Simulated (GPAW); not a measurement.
# RhI3 monolayer in an electric field, part 2 of 2

How does RhI3 monolayer screen a perpendicular field?

GPAW 26.7.0; GPAW, PAW setups; layer in a repeated cell with vacuum, relaxation of atoms and in-plane cell (the session's first sound run).

So far. Step 8 (In a field): The dipole is now 0.123 e Å, against 2.4e-4 in the run without a field.

**9. Field on**

Level of this step: GPAW, PAW setups; slab in vacuum (GPAW).

run.py

```python
import json
import numpy as np
from ase import Atoms
from gpaw import GPAW, PW
from gpaw.external import ConstantElectricField

slab = Atoms(
    ['I', 'I', 'I', 'Rh', 'Rh', 'I', 'I', 'I'],
    positions=[
        [4.45957, -0.00000, 9.00000],
        [-2.22979, 3.86211, 9.00000],
        [1.24331, 2.15349, 9.00000],
        [0.00000, 4.01039, 10.51545],
        [3.47310, 2.00519, 10.51545],
        [2.48663, 0.00000, 12.03089],
        [-1.24331, 2.15349, 12.03089],
        [2.22979, 3.86211, 12.03089]],
    cell=[[6.9462, 0.0, 0.0], [-3.4731, 6.01559, 0.0], [0.0, 0.0, 21.0309]],
    pbc=[True, True, False])

slab.calc = GPAW(mode=PW(400), xc='PBE', kpts={'size': (6, 6, 1), 'gamma': True},
                 occupations={'name': 'fermi-dirac', 'width': 0.05}, nbands='160%',
                 convergence={'density': 1e-05}, maxiter=200,
                 poissonsolver={'dipolelayer': 'xy'},
                 external=ConstantElectricField(0.2, [0, 0, 1]),
                 symmetry={'tolerance': 1e-3}, txt='slab.txt')
result = {}
energy = slab.get_potential_energy()
fermi = slab.calc.get_fermi_level()
v = slab.calc.get_electrostatic_potential().mean((0, 1)) - fermi
n = slab.calc.get_pseudo_density().mean((0, 1))
L = slab.cell[2, 2]
z = np.arange(len(v)) * L / len(v)
low, high = slab.positions[:, 2].min(), slab.positions[:, 2].max()
below, above = np.interp([low - 6.8, high + 6.8], z, v)
slopes = [np.interp(x, z, np.gradient(v, z)) for x in (low - 6.8, high + 6.8)]
eps = np.array([[slab.calc.get_eigenvalues(k, s) for k in range(len(slab.calc.get_ibz_k_points()))]
                for s in range(slab.calc.get_number_of_spins())]) - fermi
top, bottom = eps[eps < 0].max(), eps[eps > 0].min()
dipole = slab.get_dipole_moment()[2]
print(f'energy {energy:.4f} eV, Fermi level {fermi:.4f} eV, dipole {dipole:.5f} e A')
print(f'potential 6.8 A off the faces, from the Fermi level: lower {below:.4f} eV, upper {above:.4f} eV')
print(f'slope of the potential there: lower {slopes[0]:.5f}, upper {slopes[1]:.5f} eV/A')
print(f'nearest levels on the mesh: {top:.4f} and {bottom:.4f} eV')
print('magnetic moment', round(slab.get_magnetic_moment(), 3))
result.update(energy=energy, fermi=fermi, dipole=dipole, below=below, above=above, slopes=slopes, edges=[top, bottom],
              z=z.tolist(), v=v.tolist(), n=n.tolist(), positions=slab.positions.tolist(),
              forces=slab.get_forces(apply_constraint=False).tolist(), moments=slab.get_magnetic_moments().tolist())
json.dump(result, open('result.json', 'w'))
```

Started as:

```
$ OMP_NUM_THREADS=1 OPENBLAS_NUM_THREADS=1 python run.py
```

The log of the run:

```text
energy -25.6446 eV, Fermi level -2.0775 eV, dipole 0.24585 e A
potential 6.8 A off the faces, from the Fermi level: lower 5.5113 eV, upper 4.4466 eV
slope of the potential there: lower -0.00003, upper 0.00003 eV/A
nearest levels on the mesh: -0.6181 and 0.6304 eV
magnetic moment 0.0
```

Elapsed: 13 min, on 1 thread of Arm Neoverse V1, shared host; peak memory 0.76 GiB.

Table of electrostatic potential energy of an electron (without an applied field's), less the Fermi level, planar mean by z:

```csv
z (Å),"electrostatic potential energy of an electron (without an applied field's), less the Fermi level, planar mean (eV)"
0,4.98
1,5.51
2,5.51
3,5.51
4,5.51
5,5.51
6,5.50
7,5.33
8,2.43
9,-15.5
10,-2.69
11,-3.00
12,-16.0
13,1.28
14,4.28
15,4.44
16,4.45
17,4.45
18,4.45
19,4.45
20,4.45
```

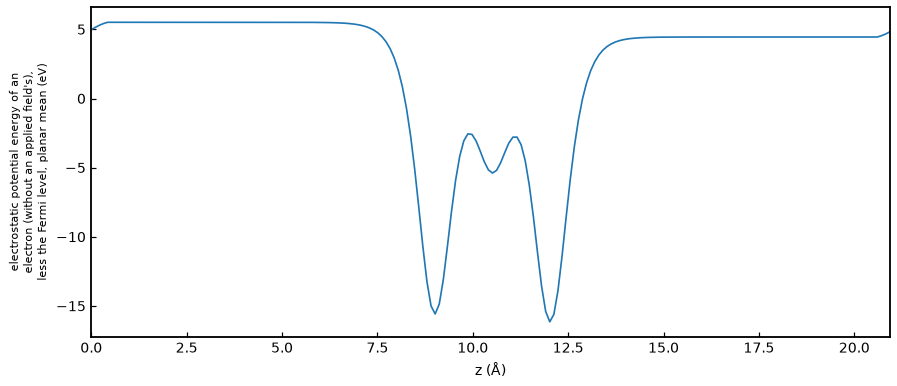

Electrostatic potential energy of an electron (without an applied field's), less the Fermi level, planar mean, plotted against z.

The dipole is now 0.246 e Å, against 2.4e-4 in the run without a field.

**10. In a field**

Edit run.py of step 9 so:

```diff
@@ -24,3 +24,3 @@
                  poissonsolver={'dipolelayer': 'xy'},
-                 external=ConstantElectricField(0.2, [0, 0, 1]),
+                 external=ConstantElectricField(0.3, [0, 0, 1]),
                  symmetry={'tolerance': 1e-3}, txt='slab.txt')
```

The log of the run:

```text
energy -25.6753 eV, Fermi level -2.0798 eV, dipole 0.36889 e A
potential 6.8 A off the faces, from the Fermi level: lower 5.7813 eV, upper 4.1838 eV
slope of the potential there: lower -0.00003, upper 0.00003 eV/A
nearest levels on the mesh: -0.6178 and 0.6300 eV
magnetic moment 0.0
```

The job ended after 13 min (1 thread; peak memory 0.76 GiB).

Table of electrostatic potential energy of an electron (without an applied field's), less the Fermi level, planar mean by z:

```
z (Å)  electrostatic potential energy of an electron (without an applied field's), less the Fermi level, planar mean (eV)
    0                                                                                                                4.98
    1                                                                                                                5.78
    2                                                                                                                5.78
    3                                                                                                                5.78
    4                                                                                                                5.78
    5                                                                                                                5.78
    6                                                                                                                5.77
    7                                                                                                                5.59
    8                                                                                                                2.65
    9                                                                                                               -15.4
   10                                                                                                               -2.64
   11                                                                                                               -3.05
   12                                                                                                               -16.2
   13                                                                                                                1.06
   14                                                                                                                4.02
   15                                                                                                                4.18
   16                                                                                                                4.18
   17                                                                                                                4.18
   18                                                                                                                4.18
   19                                                                                                                4.18
   20                                                                                                                4.18
```

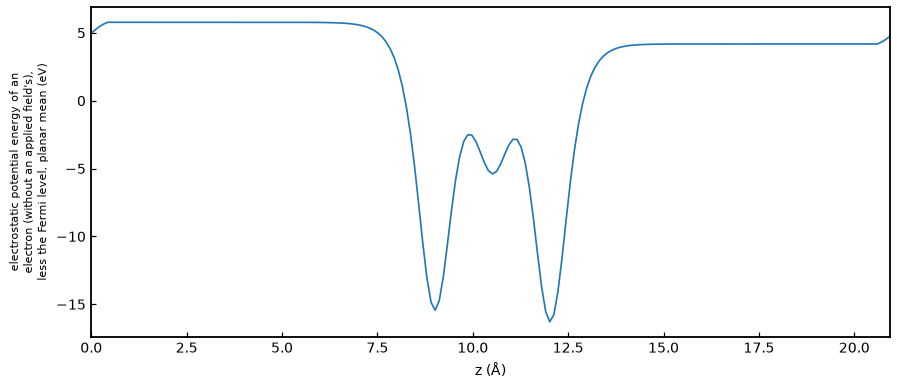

Electrostatic potential energy of an electron (without an applied field's), less the Fermi level, planar mean against z.

The dipole is now 0.369 e Å, against 2.4e-4 in the run without a field.

**11. The series**

The members are put on one axis.

This step: induced dipole against applied field (GPAW 26.7.0).

Table of dipole along the normal by field:

```
field (V/Å)  dipole along the normal (e·Å)
     -0.200                         -0.246
     -0.100                         -0.123
     -0.050                        -0.0614
      0.000                         2.4e-4
      0.050                         0.0614
      0.100                          0.123
      0.200                          0.246
      0.300                          0.369
```

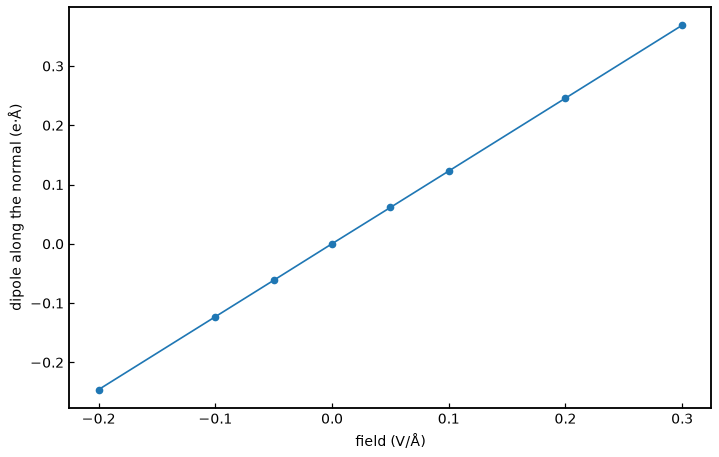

Dipole along the normal against field.

**12. Results**

| Property | Result |
| --- | --- |
| work function, both faces (Fermi level placed in the gap by the smearing) | 4.98 eV |
| ionisation energy from the upper face (highest filled level on the mesh) | 5.60 eV |
| electron affinity from the upper face (lowest empty Kohn-Sham level on the mesh) | 4.35 eV |
| dipole along the normal | 2.4e-4 e Å, near the numerical noise |
| induced dipole per field | 1.23 e Å per V/Å |
| out-of-plane polarisability per area, α/(ε0 A) | 5.32 Å |

The field induces 1.23 e Å per V/Å, a polarisable thickness α/(ε0 A) of 5.32 Å beside 3.03 Å between the outermost nuclei. A perfect conductor would give the distance between its two image planes; a dielectric of thickness t gives t(1 - 1/ε). The levels nearest the Fermi level on the mesh lie 1.25 eV apart, so the slab is gapped there: the smearing puts the Fermi level inside the gap, and from either face the ionisation energy is the work function plus 0.62 eV. Both are Kohn-Sham levels on the mesh, and semilocal gaps are too small, so the affinity tends to come out too large and the ionisation energy too small. The induced dipole is linear in the field over this range. With elements this heavy, spin-orbit coupling can move band edges by tenths of an eV. The small printed dipole stands for a step of -1.0 meV from the lower to the upper face, and the probes find 1.3 meV; values this small are near the numerical noise of both. The layer's cell and atoms come from the relaxation; spin-orbit coupling and temperature are left out.

[Logs are printed without paths, hosts, clocks, repeated set-up lines and the standing remarks that a program may print on its own settings, such as how far it seeks lower states.]

[Hosts, paths, dates, database ids (printed as entryN), source tags and the programs' standing remarks are cut or masked in the printed files.]
